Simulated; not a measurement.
**F···C2H4O (SMILES [F-].CC=O) (charge −1): density, localisation and related maps**

Input

```
crystal:
  periodic: [false, false, false]
  atoms:
    - {symbol: F, position_ang: [-0.139257, -0.089988, -1.790118]}
    - {symbol: C, position_ang: [0.548083, 0.318925, 0.465774]}
    - {symbol: C, position_ang: [-0.617090, -0.337890, -0.281469]}
    - {symbol: O, position_ang: [-1.773304, 0.100747, -0.062584]}
    - {symbol: H, position_ang: [0.435198, 0.122941, 1.538530]}
    - {symbol: H, position_ang: [0.503742, 1.399222, 0.302301]}
    - {symbol: H, position_ang: [1.518050, -0.062148, 0.129849]}
    - {symbol: H, position_ang: [-0.475523, -1.452009, -0.302383]}
basis:
  gaussian: {orbitals: "def2-TZVPPD.json"}
total_charge: -1
hamiltonian: {xc: pbe0, dispersion: d4}
output: {orbitals: {seedname: orbitals}}
```

Launched as:

```sh
dft run in.yaml --threads 4 --pin off --events-out ev --progress --plain --max-ram 9574MiB
```

Geometry: PBE0-D4/def2-TZVPD.

These are results of RKS PBE0-D4/def2-TZVPPD, not measurements.

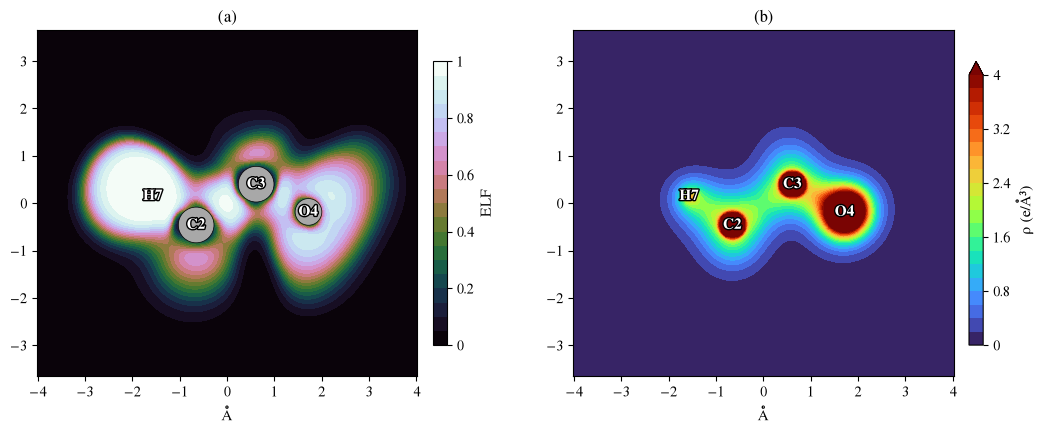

Figure 1. (a) ELF; (b) total electron density on the plane of atoms C3, C2 and H7. Grey discs cover the atomic cores in the ELF map.

Read the bonding off the picture.

Answer. The section cuts through C, O and H sites. C–O (1.26 Å): the density is about 3 e/Å³ at the midpoint; the ELF peaks at about 0.85 between the atoms: a polar covalent bond. C–C (1.53 Å): the density is about 1.7 e/Å³ at the midpoint; the ELF peaks at about 0.95 between the atoms; a covalent bond. C–H (1.09 Å): ρ at the midpoint is about 2 e/Å³; the ELF climbs to about 1 towards the hydrogen, as it does in any bond to H: a covalent bond by its length. The ELF also peaks beside O4, away from the bonds: lone-pair regions.

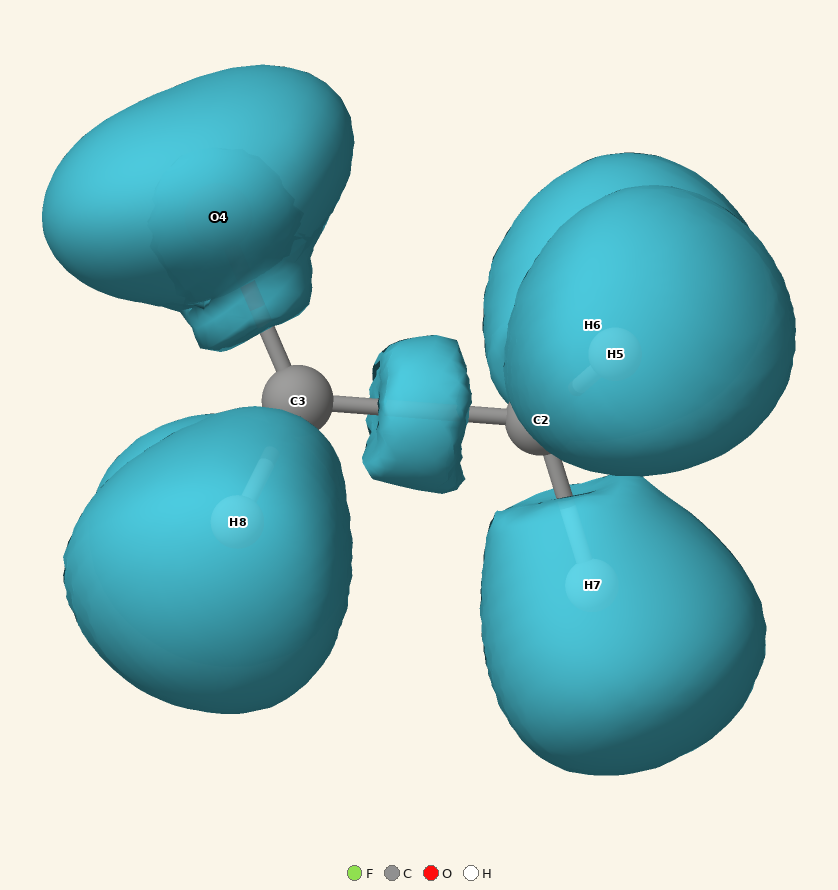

Figure 2. Isosurface of the electron localisation function at 0.75 (cyan), seen at a tilt. Core shells and regions of very low density are left out.

Where are the electrons localised?

Answer. At this value the surface marks out one region between bonded C–C atoms (shared pairs), four regions around hydrogen nuclei, one region on O in which the atom's valence shell and bonds are merged and one region wrapped around F (its valence shell).


C3···F1 (1.60 Å): the ELF peaks at about 0.80 between the atoms.

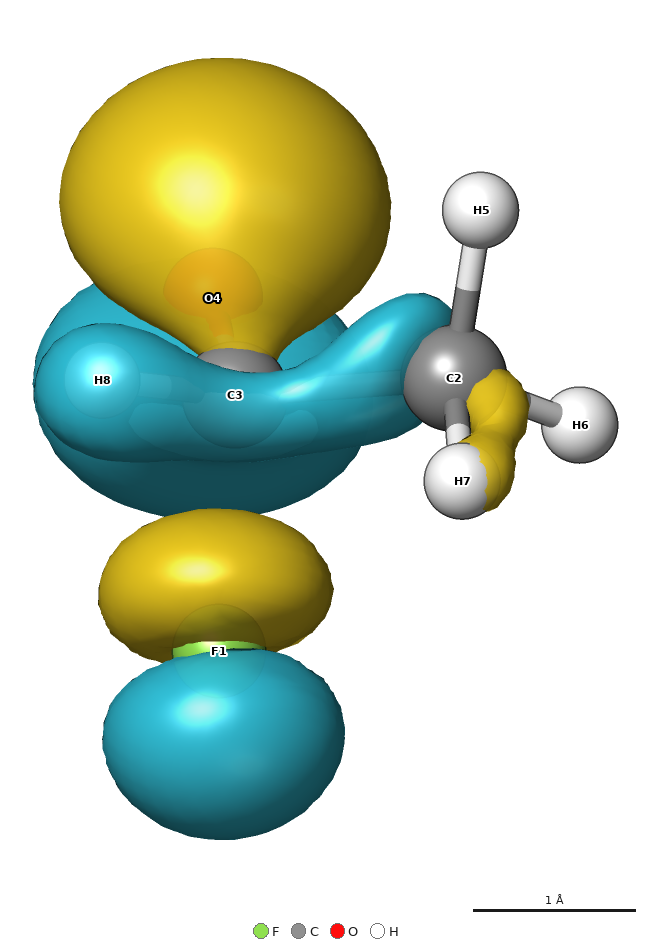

Figure 3. The HOMO−1 at ±0.1 Å⁻³ᐟ² (yellow and cyan are the two phases), seen at a tilt.

Describe this orbital and give its energy.

Answer. It lies mainly on O4 (about 65 %), F1 (about 20 %) and C3 (about 10 %). Its energy is −1.65 eV.

Time and hardware: the PBE0-D4/def2-TZVPPD run behind this (8 atoms in its input) needed 1.3 s of wall time on 4 threads of Intel Xeon Platinum 8488C. The host was shared, so the time is rough. The program was a development build.
